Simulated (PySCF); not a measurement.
C$_{4}$H$_{9}$FOSi (SMILES F[SiH]1CCOCC1)

Input

```
{"job": {"kind": "nmr", "xc": "PBE0", "basis": "pcSseg-1"}, "charge": 0, "multiplicity": 1}
F      0.686515    -0.412777    -2.344500
Si     0.413540    -1.110142    -0.888483
C     -1.339298    -0.715172    -0.369809
C     -1.405500     0.711632     0.187959
O     -0.479787     0.950386     1.216221
C      0.854770     1.071009     0.797609
C      1.484079    -0.266932     0.391909
H      0.690825    -2.565110    -1.053169
H     -1.651777    -1.431017     0.410049
H     -2.037515    -0.831232    -1.215415
H     -2.398343     0.909896     0.620456
H     -1.257195     1.441266    -0.635103
H      0.926212     1.789918    -0.044826
H      1.401045     1.512034     1.645748
H      1.548935    -0.923119     1.277544
H      2.512523    -0.118343     0.023343
```

Command:

```sh
OMP_NUM_THREADS=1 python probes_run.py task.json out
```

Geometry: PBE0-D3(BJ)/def2-SVP.

The calculation used PBE0/pcSseg-1, SCF density, gas phase, non-relativistic in PySCF 2.14.0.

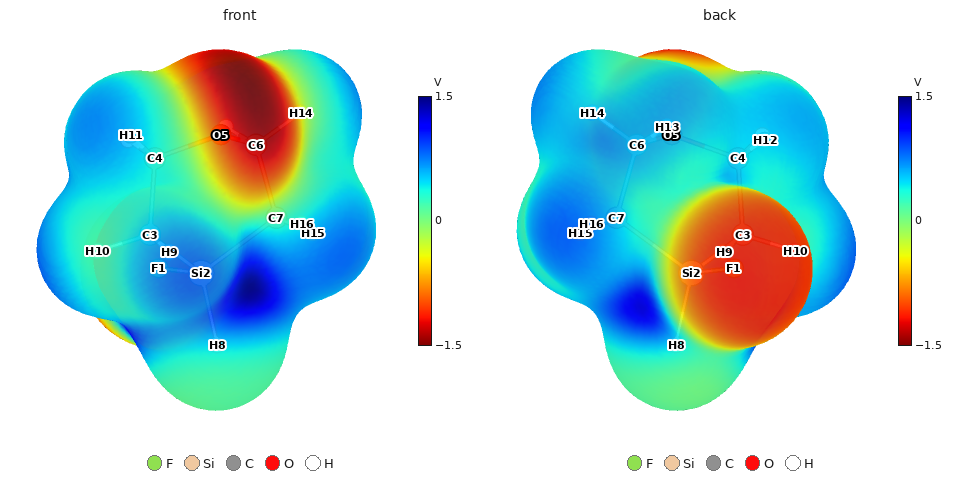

Figure 1. The electrostatic potential painted on the density surface at 0.002 e/bohr³, seen from the front and from behind; the colour scale runs from red (negative) to blue (positive).

Question: Describe the electrostatic potential map.

Answer: The most negative region (about −1.5 V) lies over O5, the most positive (about +1.3 V) over Si2. O5 is a likely acceptor of a hydrogen bond.

Question: What dipole moment does the calculation give?

Answer: Its dipole moment is 0.79 D.

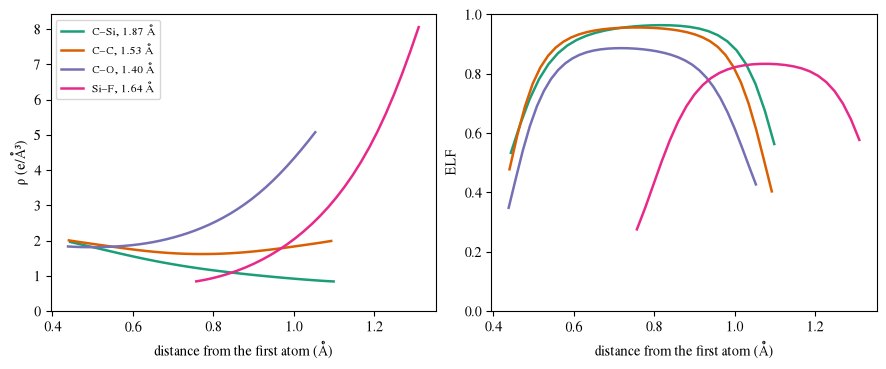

Figure 2. Total electron density and electron localisation function along straight lines between neighbouring atoms. The curves leave out the atomic cores.

Question: What can be read from the curves?

Answer: C–Si (1.87 Å): ρ at the midpoint is about 0.99 e/Å³; the ELF peaks at about 0.95 between the atoms (localised, covalent bonding).
C–C (1.53 Å): ρ is about 1.6 e/Å³ halfway; the ELF peaks at about 0.95 between the atoms; a shared electron pair.
C–O (1.40 Å): ρ is about 2.1 e/Å³ halfway, with its minimum of 1.8 e/Å³ about 0.5 Å from C; the ELF peaks at about 0.90 between the atoms: a shared but strongly polarised pair.
Si–F (1.64 Å): ρ is about 1 e/Å³ halfway; the ELF peaks at about 0.85 in the valence shell of F, 0.6 Å from its nucleus, and is about 0.50 at the midpoint.

Run time: the PBE0/pcSseg-1 NMR shielding run behind this (16 atoms in its input) took 51 s of wall time on one thread of Arm Neoverse N1, with a peak memory of 0.82 GiB. The host was shared with other jobs, which can slow a run.
